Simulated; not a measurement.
System: a free Es atom, configuration [Rn] 5f11 7s2 (high spin). Theory: scalar-relativistic Kohn-Sham, BLYP, spin-polarised, spherical densities, finite nucleus (computed with the in-house radial solver).

Wanted: the screened charge −r V(r) of the Kohn-Sham potential of spin up.

Close to the nucleus it reaches 98.7, near the nuclear charge 99; inside the finite nucleus, left of the plot, it would fall to zero. It falls through 49.5, midway between the nuclear and the ionic charge, at r = 0.14 bohr, and stands at 0.16 at the end of the plot (r = 13 bohr); the net charge is 0. The exact potential would level off one unit above the net charge.

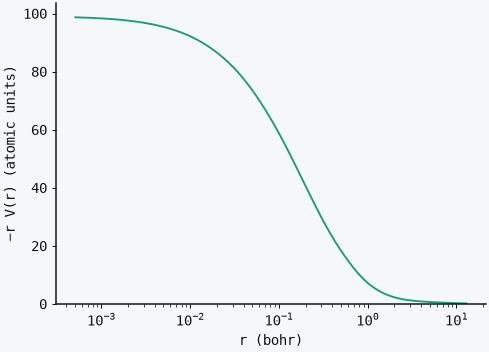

The run behind this needed 0.38 s on one thread (processor not recorded).
